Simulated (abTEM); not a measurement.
# Diffracted beams against thickness: KI along [110]

KI (space group Fm3̄m, No. 225), a = 7.164 Å. A parallel beam of 200 keV electrons enters along [110]; the intensities behind ever thicker crystals come from a multislice simulation (abTEM), averaged over 3 snapshots of vibrating atoms. Each diffracted beam stands for itself alone; its equivalents by symmetry are as strong.

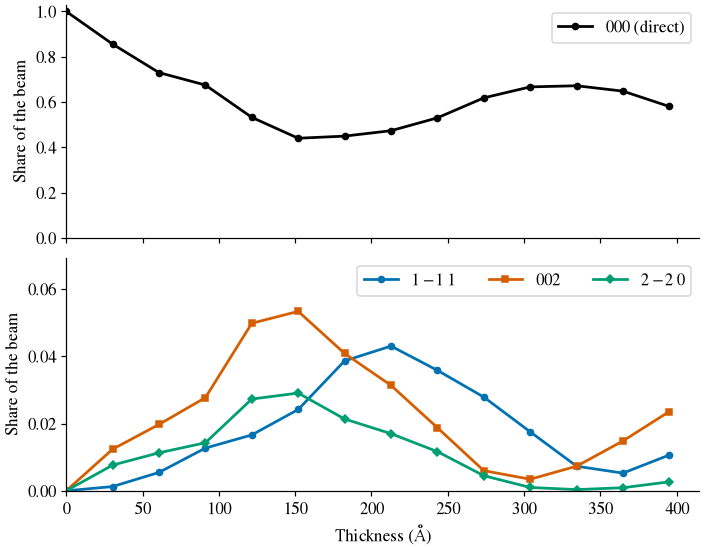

The direct beam falls to 44 % near 152 Å and is back at 67 % near 334 Å. This swing comes from repeated scattering: what leaves the direct beam returns to it further down. The strongest diffracted beam, 002, reaches 5.3 % at 152 Å. The potential includes the change by bonding. With free atoms instead, the largest difference among the thicknesses shown is on 000 at 304 Å: 62.8 instead of 66.7 %.

Run time: 3.6 min on 1 thread of Intel Xeon at 2.80GHz (Skylake/Cascade Lake), shared host (abTEM, diffraction pattern, KI).
